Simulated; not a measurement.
# CH₄BFGe with the probe Cl-: a probe moved round a molecule

A grid of calculations on CH₄BFGe (SMILES [F][GeH]1[BH][CH2]1) with the probe Cl-, to see where the energy is lowest and how it rises around there.

Method: RHF/def2-SVPD; program: unnamed code.

## (1) The system as given

SMILES `[F][GeH]1[BH][CH2]1`, 8 atoms, charge 0, spin multiplicity 1.

Atoms are counted from 1 here; the program's logs count them from 0.

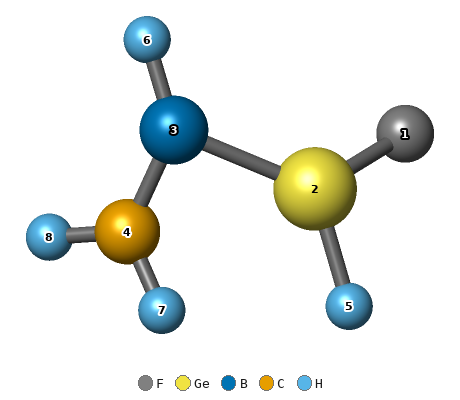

The starting geometry (colours as in the key); atoms are numbered from 1 in the order of the file.

Coordinates:

```xyz
8
CH4BFGe
F    -2.63638    0.68067    0.35892
Ge   -0.94926    0.79365   -0.21677
B     0.61861    0.27240    0.87608
C     1.02224   -0.66290   -0.17632
H    -1.12879    0.66135   -1.75844
H     0.75432    0.36102    2.06693
H     0.87474   -0.55031   -1.26700
H     1.53671   -1.61288    0.06090
```

This geometry comes from a loose relaxation at PBE in a small basis, which is not shown.

## (2) The minimum at this level

Contents of input.yaml:

```yaml
crystal:
  periodic: [false, false, false]
  atoms:
    - { symbol: F, position_ang: [-2.636378, 0.680673, 0.35892] }
    - { symbol: Ge, position_ang: [-0.949258, 0.793648, -0.21677] }
    - { symbol: B, position_ang: [0.618613, 0.272401, 0.876075] }
    - { symbol: C, position_ang: [1.022239, -0.662899, -0.17632] }
    - { symbol: H, position_ang: [-1.128787, 0.661347, -1.75844] }
    - { symbol: H, position_ang: [0.754324, 0.361016, 2.066927] }
    - { symbol: H, position_ang: [0.874739, -0.550308, -1.266995] }
    - { symbol: H, position_ang: [1.536707, -1.612879, 0.060902] }
basis:
  gaussian: { orbitals: def2-SVPD }
hamiltonian:
  xc: hf
output:
  forces: true
relax:
  f_tol: 0.003
  max_steps: 120
```

On the command line:

```sh
$ dft run input.yaml --threads 1 --pin off --max-ram 2560MiB --backend cpu --events-out ev --progress --plain --runs-dir out
```

The log of the run, cut to the lines that bear on the results:

```text
Warning: RAYON_NUM_THREADS=1 ignored (pool sized by the plan → 1); use --threads N
[...]
Functional definition: HF
[...]
1400 factors; integrals over basis functions are off by at most 2.6e-4 eV
[...]
mean field -60933.33079694 eV, -2239.2586046925 hartree, gradient 1.2e-5 eV, S^2 0.000000; 0 other end points of the search recorded, 0 dependent functions left out
[...]
reference -60933.33079694 eV, -2239.2586046925 hartree; 28, 28 occupied and 105, 105 virtual orbitals, 1400 factors
relax step   1: F+E_penalty+E_count = -60933.33079694 eV  Δ(F+E_penalty+E_count) = +0.000e0 eV  max|allowed force component| = 1.331e0 eV/Å  Δτ_max = 0.0000 Å  (36 SCF iters, accepted)
[...]
relax step   4: F+E_penalty+E_count = -60933.39667797 eV  Δ(F+E_penalty+E_count) = -2.482e-2 eV  max|allowed force component| = 7.896e-1 eV/Å  Δτ_max = 0.0216 Å  (36 SCF iters, accepted)
[...]
relax step   7: F+E_penalty+E_count = -60933.41384216 eV  Δ(F+E_penalty+E_count) = -2.716e-3 eV  max|allowed force component| = 1.705e-1 eV/Å  Δτ_max = 0.0157 Å  (36 SCF iters, accepted)
[...]
relax step  10: F+E_penalty+E_count = -60933.41512730 eV  Δ(F+E_penalty+E_count) = -2.858e-4 eV  max|allowed force component| = 2.262e-2 eV/Å  Δτ_max = 0.0136 Å  (36 SCF iters, accepted)
[...]
relax step  13: F+E_penalty+E_count = -60933.41554281 eV  Δ(F+E_penalty+E_count) = -1.688e-5 eV  max|allowed force component| = 6.856e-3 eV/Å  Δτ_max = 0.0027 Å  (28 SCF iters, accepted)
[...]
relax step  14: F+E_penalty+E_count = -60933.41554465 eV  Δ(F+E_penalty+E_count) = -1.840e-6 eV  max|allowed force component| = 2.531e-3 eV/Å  Δτ_max = 0.0011 Å  (24 SCF iters, accepted)
1400 factors; integrals over basis functions are off by at most 2.7e-4 eV
mean field -60933.41554465 eV, -2239.2617191133 hartree, gradient 4.4e-5 eV, S^2 0.000000; 1 other end points of the search recorded, 0 dependent functions left out
[...]
reference -60933.41554465 eV, -2239.2617191133 hartree; 28, 28 occupied and 105, 105 virtual orbitals, 1400 factors
Total energy: -60933.41554465 eV, -2239.2617191133 hartree
Atom 0 at    -2.565531     0.571146     0.348191 Å, force    -0.000351     0.000124    -0.000024 eV/Å
Atom 1 at    -0.942353     0.741664    -0.239588 Å, force    -0.000156    -0.000457    -0.000323 eV/Å
Atom 2 at     0.640393     0.326687     0.855044 Å, force     0.002117    -0.001142     0.000702 eV/Å
Atom 3 at     0.981265    -0.670252    -0.159928 Å, force     0.000122    -0.000370    -0.002531 eV/Å
Atom 4 at    -1.137893     0.755730    -1.750824 Å, force    -0.000373     0.000335    -0.000197 eV/Å
Atom 5 at     0.789540     0.382589     2.032600 Å, force    -0.000851     0.000762     0.000470 eV/Å
Atom 6 at     0.895389    -0.538274    -1.235646 Å, force    -0.000282     0.000188     0.001299 eV/Å
Atom 7 at     1.431389    -1.626290     0.094451 Å, force    -0.000226     0.000560     0.000605 eV/Å
Dipole moment:     0.203345     0.079867    -0.353741 e Å
```

Run time: 69 s. Hardware: 1 thread of Arm Neoverse V2, shared host; peak memory 0.31 GiB.

The steps of the relaxation:

| step | energy from step 1 (eV) | largest force component (eV/Å) |
| --- | --- | --- |
| 1 | 0.0000 | 1.3309 |
| 2 | -0.0016 | 0.8115 |
| 3 | -0.0411 | 1.0545 |
| 4 | -0.0659 | 0.7896 |
| 5 | -0.0803 | 0.3768 |
| 6 | -0.0800 | 0.2703 |
| 7 | -0.0830 | 0.1705 |
| 8 | -0.0839 | 0.0437 |
| 9 | -0.0840 | 0.0473 |
| 10 | -0.0843 | 0.0226 |
| 11 | -0.0847 | 0.0324 |
| 12 | -0.0847 | 0.0179 |
| 13 | -0.0847 | 0.0069 |
| 14 | -0.0847 | 0.0025 |

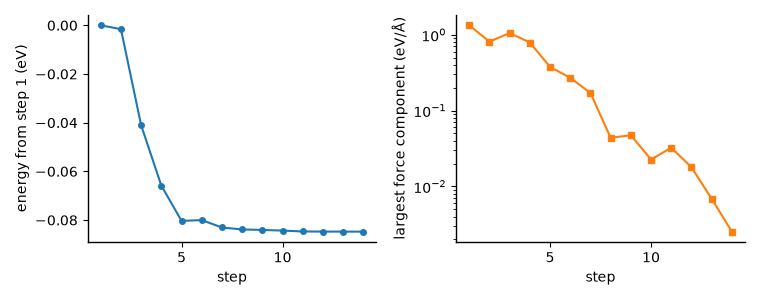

Energy and largest force along the relaxation.

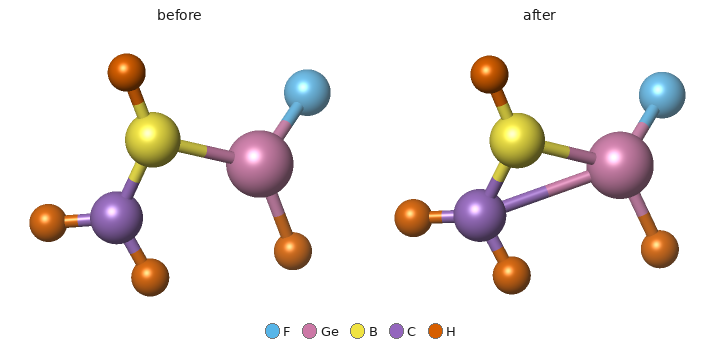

Before and after, at one scale.

Close pairs (by a distance rule), those that changed most:

| bond | before (Å) | after (Å) | change (Å) |
| --- | --- | --- | --- |
| Ge2–C4 | 2.452 | 2.388 | -0.064 |
| F1–Ge2 | 1.786 | 1.735 | -0.051 |
| Ge2–H5 | 1.558 | 1.524 | -0.034 |
| C4–H8 | 1.106 | 1.087 | -0.019 |
| C4–H7 | 1.106 | 1.087 | -0.019 |
| B3–H6 | 1.202 | 1.188 | -0.014 |
| Ge2–B3 | 1.981 | 1.969 | -0.012 |
| B3–C4 | 1.465 | 1.463 | -0.002 |

## (3) Reference: Cl− by itself, as typed

Contents of input.yaml:

```yaml
crystal:
  periodic: [false, false, false]
  atoms:
    - { symbol: Cl, position_ang: [0.0, 0.0, 0.0] }
total_charge: -1
basis:
  gaussian: { orbitals: def2-SVPD }
hamiltonian:
  xc: hf
```

On the command line:

```sh
$ dft run input.yaml --threads 1 --pin off --max-ram 2560MiB --backend cpu --events-out ev --progress --plain --runs-dir out
```

The log of the run:

```text
Warning: RAYON_NUM_THREADS=1 ignored (pool sized by the plan → 1); use --threads N
Engine: dft, aarch64-unknown-linux-gnu
Functional definition: HF
  exchange = exact_x
  correlation = 0
148 factors; integrals over basis functions are off by at most 1.5e-4 eV
mean field evaluation 1: about -12501.1619 eV, gradient 1.1e1 eV
mean field evaluation 2: about -12501.1780 eV, gradient 1.1e1 eV
mean field evaluation 4: about -12501.4301 eV, gradient 1.7e-1 eV
mean field evaluation 8: about -12501.4314 eV, gradient 7.9e-4 eV
mean field -12501.43135798 eV, -459.4191286311 hartree, gradient 2.3e-5 eV, S^2 0.000000; 0 other end points of the search recorded, 0 dependent functions left out
reference -12501.43135798 eV, -459.4191286311 hartree; 9, 9 occupied and 18, 18 virtual orbitals, 148 factors
Total energy: -12501.43135798 eV, -459.4191286311 hartree
```

Wall time 0.06 s (1 thread of Arm Neoverse V2, shared host); peak memory 0.055 GiB.

## (4) Setting up the map

The probe is moved over the molecule's main plane (x and y are the axes of that plane, centred on the molecule).

- x of the probe's Cl atom: 15 values from −5.18 to 5.18 Å
- y of the probe's Cl atom: 15 values from −5.18 to 5.18 Å

Nothing else is relaxed (molecule and probe rigid). Energies count from molecule and probe far apart, each relaxed in its own basis (no counterpoise correction). Points are written as (first, second).

The probe Cl- moves over a plane: the molecule's main plane. The molecule is turned into the frame of its main axes, as the inputs below show.

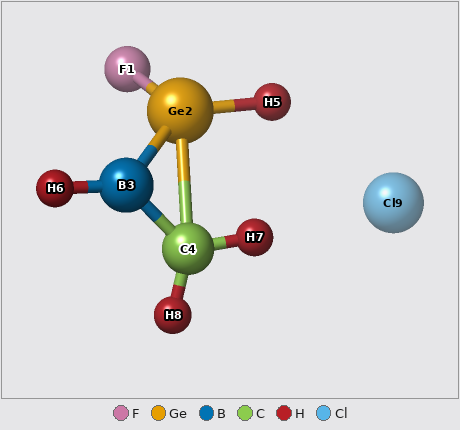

The geometry at (1.48 Å, −5.18 Å).

Below, 3 of the grid's runs; all are launched alike.

## (5) Grid point (−0.74 Å, −4.44 Å)

Contents of input.yaml:

```yaml
crystal:
  periodic: [false, false, false]
  atoms:
    - { symbol: F, position_ang: [2.101525, -0.015864, -0.312872] }
    - { symbol: Ge, position_ang: [0.593961, -0.176758, 0.530118] }
    - { symbol: B, position_ang: [-1.047028, 0.757949, -0.025749] }
    - { symbol: C, position_ang: [-1.648459, -0.565327, -0.191497] }
    - { symbol: H, position_ang: [0.793043, -1.464406, 1.320433] }
    - { symbol: H, position_ang: [-1.180338, 1.79594, -0.588609] }
    - { symbol: H, position_ang: [-1.523771, -1.409858, 0.48169] }
    - { symbol: H, position_ang: [-2.349554, -0.787545, -0.991755] }
    - { symbol: Cl, position_ang: [-0.74, -4.44, 0.0] }
total_charge: -1
basis:
  gaussian: { orbitals: def2-SVPD }
hamiltonian:
  xc: hf
output:
  forces: true
```

On the command line:

```sh
$ dft run input.yaml --threads 1 --pin off --max-ram 2560MiB --backend cpu --events-out ev --progress --plain --runs-dir out
```

The log of the run, cut to the lines that bear on the results:

```text
Warning: RAYON_NUM_THREADS=1 ignored (pool sized by the plan → 1); use --threads N
[...]
Functional definition: HF
[...]
1549 factors; integrals over basis functions are off by at most 1.0e-3 eV
[...]
mean field -73435.19392237 eV, -2698.6936004850 hartree, gradient 2.2e-5 eV, S^2 0.000000; 0 other end points of the search recorded, 0 dependent functions left out
[...]
reference -73435.19392237 eV, -2698.6936004850 hartree; 37, 37 occupied and 123, 123 virtual orbitals, 1549 factors
Total energy: -73435.19392237 eV, -2698.6936004850 hartree
Atom 0 at     2.101525    -0.015864    -0.312872 Å, force     0.309372     0.197918    -0.148841 eV/Å
Atom 1 at     0.593961    -0.176758     0.530118 Å, force    -0.447355    -0.539257     0.117759 eV/Å
Atom 2 at    -1.047028     0.757949    -0.025749 Å, force     0.058275    -0.059774    -0.007112 eV/Å
Atom 3 at    -1.648459    -0.565327    -0.191497 Å, force    -0.052209     0.314172     0.291610 eV/Å
Atom 4 at     0.793043    -1.464406     1.320433 Å, force     0.009391     0.110568    -0.008908 eV/Å
Atom 5 at    -1.180338     1.795940    -0.588609 Å, force    -0.014334     0.099409    -0.101127 eV/Å
Atom 6 at    -1.523771    -1.409858     0.481690 Å, force     0.069278    -0.169020    -0.193298 eV/Å
Atom 7 at    -2.349554    -0.787545    -0.991755 Å, force     0.061914    -0.063725    -0.008424 eV/Å
Atom 8 at    -0.740000    -4.440000     0.000000 Å, force     0.005667     0.109710     0.058341 eV/Å
Dipole moment:     0.603221     2.657324     0.454327 e Å
```

Run time: 7 s. Hardware: 1 thread of Arm Neoverse V2, shared host; peak memory 0.4 GiB.

On the map this point reads −33 kJ/mol.

## (6) Point (1.48 Å, −5.18 Å)

Changes to input.yaml since step 5:

```diff
@@ -11,3 +11,3 @@
     - { symbol: H, position_ang: [-2.349554, -0.787545, -0.991755] }
-    - { symbol: Cl, position_ang: [-0.74, -4.44, 0.0] }
+    - { symbol: Cl, position_ang: [1.48, -5.18, 0.0] }
 total_charge: -1
```

On the command line:

```sh
$ dft run input.yaml --threads 1 --pin off --max-ram 2560MiB --backend cpu --events-out ev --progress --plain --runs-dir out
```

The log of the run, cut to the lines that bear on the results:

```text
Warning: RAYON_NUM_THREADS=1 ignored (pool sized by the plan → 1); use --threads N
[...]
Functional definition: HF
[...]
1552 factors; integrals over basis functions are off by at most 1.0e-3 eV
[...]
mean field -73435.03574006 eV, -2698.6877873923 hartree, gradient 3.3e-5 eV, S^2 0.000000; 0 other end points of the search recorded, 0 dependent functions left out
[...]
reference -73435.03574006 eV, -2698.6877873923 hartree; 37, 37 occupied and 123, 123 virtual orbitals, 1552 factors
Total energy: -73435.03574006 eV, -2698.6877873923 hartree
Atom 0 at     2.101525    -0.015864    -0.312872 Å, force     0.002109     0.242331    -0.025794 eV/Å
Atom 1 at     0.593961    -0.176758     0.530118 Å, force     0.082544    -0.528405     0.028608 eV/Å
Atom 2 at    -1.047028     0.757949    -0.025749 Å, force     0.065948    -0.087401     0.033304 eV/Å
Atom 3 at    -1.648459    -0.565327    -0.191497 Å, force    -0.109733     0.200188     0.089609 eV/Å
Atom 4 at     0.793043    -1.464406     1.320433 Å, force    -0.023404     0.097944     0.006777 eV/Å
Atom 5 at    -1.180338     1.795940    -0.588609 Å, force    -0.044521     0.055311    -0.085564 eV/Å
Atom 6 at    -1.523771    -1.409858     0.481690 Å, force     0.078236    -0.044846    -0.087029 eV/Å
Atom 7 at    -2.349554    -0.787545    -0.991755 Å, force     0.002444    -0.021826    -0.003777 eV/Å
Atom 8 at     1.480000    -5.180000     0.000000 Å, force    -0.053623     0.086704     0.043865 eV/Å
Dipole moment:    -0.925949     3.382531     0.491333 e Å
```

Wall time 6.9 s (1 thread of Arm Neoverse V2, shared host); peak memory 0.39 GiB.

Energy on the map's scale: −18 kJ/mol.

## (7) Grid point (−2.22 Å, 4.44 Å)

Changes to input.yaml since step 6:

```diff
@@ -11,3 +11,3 @@
     - { symbol: H, position_ang: [-2.349554, -0.787545, -0.991755] }
-    - { symbol: Cl, position_ang: [1.48, -5.18, 0.0] }
+    - { symbol: Cl, position_ang: [-2.22, 4.44, 0.0] }
 total_charge: -1
```

On the command line:

```sh
$ dft run input.yaml --threads 1 --pin off --max-ram 2560MiB --backend cpu --events-out ev --progress --plain --runs-dir out
```

The log of the run, cut to the lines that bear on the results:

```text
Warning: RAYON_NUM_THREADS=1 ignored (pool sized by the plan → 1); use --threads N
[...]
Functional definition: HF
[...]
1549 factors; integrals over basis functions are off by at most 1.0e-3 eV
[...]
mean field -73434.85120882 eV, -2698.6810059943 hartree, gradient 2.3e-5 eV, S^2 0.000000; 0 other end points of the search recorded, 0 dependent functions left out
[...]
reference -73434.85120882 eV, -2698.6810059943 hartree; 37, 37 occupied and 123, 123 virtual orbitals, 1549 factors
Total energy: -73434.85120882 eV, -2698.6810059943 hartree
Atom 0 at     2.101525    -0.015864    -0.312872 Å, force     0.310085    -0.117761    -0.120836 eV/Å
Atom 1 at     0.593961    -0.176758     0.530118 Å, force    -0.361218     0.180440     0.080120 eV/Å
Atom 2 at    -1.047028     0.757949    -0.025749 Å, force    -0.241610     0.559695    -0.265574 eV/Å
Atom 3 at    -1.648459    -0.565327    -0.191497 Å, force     0.195263    -0.429028     0.105204 eV/Å
Atom 4 at     0.793043    -1.464406     1.320433 Å, force     0.087414    -0.161260     0.009369 eV/Å
Atom 5 at    -1.180338     1.795940    -0.588609 Å, force     0.095418    -0.124347     0.137806 eV/Å
Atom 6 at    -1.523771    -1.409858     0.481690 Å, force    -0.082028    -0.022334     0.066234 eV/Å
Atom 7 at    -2.349554    -0.787545    -0.991755 Å, force     0.025705     0.032044    -0.039272 eV/Å
Atom 8 at    -2.220000     4.440000     0.000000 Å, force    -0.029028     0.082552     0.026950 eV/Å
Dipole moment:     1.619933    -3.375819     0.443324 e Å
```

It took 6.8 s on 1 thread of Arm Neoverse V2, shared host; peak memory 0.4 GiB.

That is −0.42 kJ/mol from the zero.

## (8) Energy over the grid

186 points were computed, and 39 have no value (skipped by design, atoms too close, or no result). Energies in kJ/mol, from molecule and probe far apart, each relaxed in its own basis (no counterpoise correction):

```tsv
y of the probe's Cl atom (Å) ↓, x of the probe's Cl atom (Å) →	−5.18	−4.44	−3.70	−2.96	−2.22	−1.48	−0.74	0.00	0.74	1.48	2.22	2.96	3.70	4.44	5.18
5.18	0	0	0	−1	−1	−2	−2	−2	−1	0	1	3	4	5	5
4.44	0	−1	−1	−2	0	2	2	−1	−3	−3	−1	2	4	5	6
3.70	−1	−2	−2	4	26	58	59	27	2	−5	−2	2	5	7	7
2.96	−2	−2	2	39	188	448	465	215	51	5	4	9	10	10	10
2.22	−4	−3	16	137	617	–	–	767	263	115	110	74	35	19	13
1.48	−6	−1	46	301	–	–	–	–	–	969	1008	565	151	40	19
0.74	−8	3	110	618	–	–	–	–	–	–	–	–	495	79	25
0.00	−12	9	197	1042	–	–	–	–	–	–	–	–	761	105	27
−0.74	−16	8	245	–	–	–	–	–	–	–	–	–	517	79	23
−1.48	−19	−6	169	1009	–	–	–	–	–	–	1238	634	157	36	16
−2.22	−20	−20	38	359	1205	–	880	401	336	267	170	80	28	12	9
−2.96	−19	−24	−19	27	133	188	112	44	28	11	−2	−4	0	2	4
−3.70	−16	−21	−26	−28	−24	−22	−29	−33	−33	−29	−22	−14	−6	−1	1
−4.44	−13	−17	−22	−26	−30	−32	−33	−33	−30	−25	−19	−12	−7	−3	0
−5.18	−11	−14	−17	−20	−22	−24	−24	−24	−22	−18	−14	−10	−6	−3	−1
```

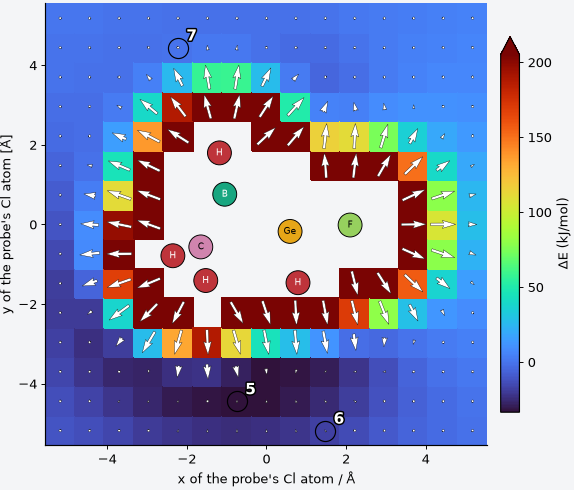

The map; numbers mark the steps of this session that print a point's run. The picture shows one coloured cell a grid point, arrows along the force (downhill), longer where it is stronger, labelled circles for the molecule's atoms, projected on the plane, one colour for all values above the top of the scale, blanks where no value was computed.

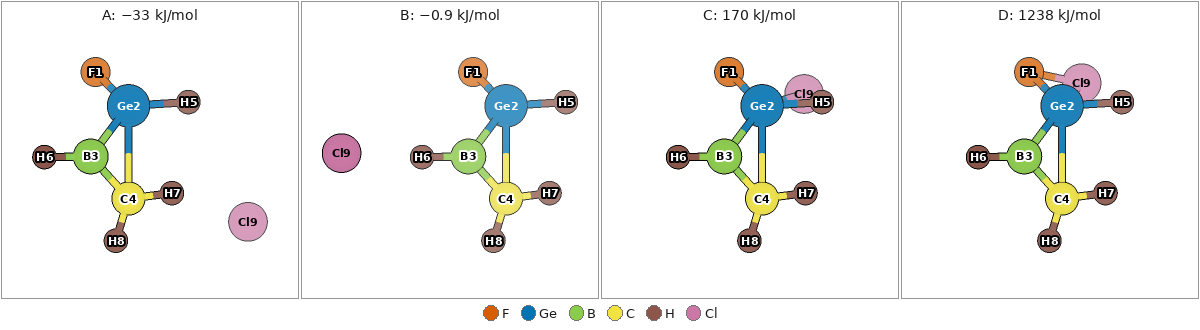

Structures on the grid, at one scale: A at (−0.74 Å, −4.44 Å); B at (−2.96 Å, 5.18 Å); C at (2.22 Å, −2.22 Å); D at (2.22 Å, −1.48 Å).

On the same grid, largest force on an atom (eV/Å):

```tsv
y of the probe's Cl atom (Å) ↓, x of the probe's Cl atom (Å) →	−5.18	−4.44	−3.70	−2.96	−2.22	−1.48	−0.74	0.00	0.74	1.48	2.22	2.96	3.70	4.44	5.18
5.18	0.3	0.3	0.4	0.5	0.5	0.5	0.4	0.4	0.5	0.5	0.5	0.6	0.5	0.5	0.5
4.44	0.3	0.4	0.5	0.6	0.7	0.7	0.6	0.5	0.6	0.7	0.8	0.8	0.7	0.7	0.6
3.70	0.4	0.5	0.7	0.8	1.0	2.0	2.0	1.1	0.9	1.1	1.1	1.1	1.0	0.8	0.7
2.96	0.5	0.6	0.8	1.4	5.5	12.0	12.3	6.3	1.9	1.6	1.7	1.5	1.3	1.1	0.9
2.22	0.5	0.6	0.9	4.0	14.1	–	–	12.8	6.8	4.0	4.9	3.4	1.8	1.4	1.1
1.48	0.6	0.7	1.6	7.5	–	–	–	–	–	26.0	23.0	16.4	5.4	1.8	1.3
0.74	0.7	0.8	3.5	13.0	–	–	–	–	–	–	–	–	14.1	3.0	1.4
0.00	0.7	0.9	5.8	30.0	–	–	–	–	–	–	–	–	18.8	3.8	1.4
−0.74	0.8	1.0	7.3	–	–	–	–	–	–	–	–	–	14.8	3.0	1.4
−1.48	0.7	0.9	6.0	22.8	–	–	–	–	–	–	25.7	18.0	5.7	1.8	1.2
−2.22	0.7	0.8	2.4	11.6	29.4	–	20.0	9.9	10.2	8.1	5.7	3.5	1.8	1.3	1.0
−2.96	0.6	0.7	0.9	2.2	5.7	7.4	4.9	2.6	2.3	1.6	1.2	1.3	1.2	1.0	0.8
−3.70	0.5	0.6	0.7	0.8	0.9	1.0	0.9	1.0	1.0	1.0	1.0	1.0	0.9	0.8	0.7
−4.44	0.4	0.5	0.6	0.6	0.7	0.7	0.7	0.7	0.7	0.7	0.7	0.7	0.7	0.6	0.5
−5.18	0.4	0.4	0.4	0.5	0.5	0.5	0.5	0.5	0.5	0.5	0.5	0.5	0.5	0.5	0.4
```

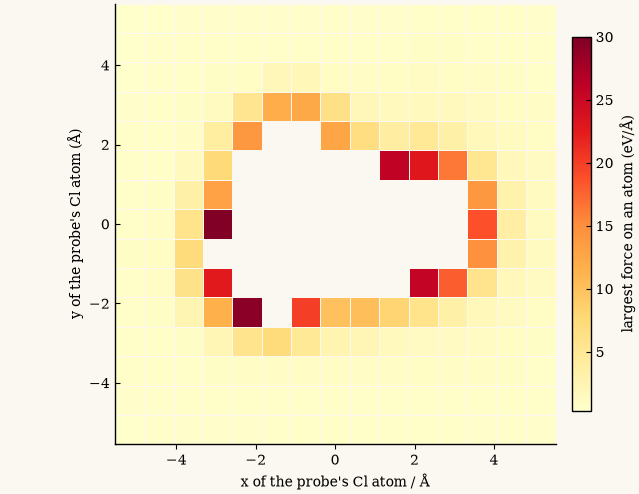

The largest force on an atom over the grid. The picture shows one coloured cell a grid point, blanks where no value was computed.

## (9) Summary of results

| quantity | value |
| --- | --- |
| lowest point | (−0.74 Å, −4.44 Å) [nearest 1 H at 3.17 Å], −33 kJ/mol |
| highest computed point (blank points may lie higher) | (2.22 Å, −1.48 Å), 1271 kJ/mol above the lowest |
| largest force on an atom (eV/Å) | 0.3 at (−5.18 Å, 5.18 Å) to 30.0 at (−2.96 Å, 0.00 Å); 0.7 at the lowest point |
| time for the whole task | 28 min on 1 thread, shared host |

What this shows: The lowest computed point is at (−0.74 Å, −4.44 Å) [nearest 1 H at 3.17 Å], −33 kJ/mol from molecule and probe far apart, each relaxed in its own basis (no counterpoise correction). The grid is coarse, so the lowest point of the scanned range may lie between grid points; coordinates that were held can hide deeper minima. The highest computed point, (2.22 Å, −1.48 Å) [nearest 1 F at 1.50 Å], lies 1271 kJ/mol above the lowest. Between some neighbouring points the energy changes steeply, from close contacts of the rigid frames or a change of state; the map doesn't tell which. No counterpoise correction was made, so wells between separate parts tend to come out somewhat too deep.
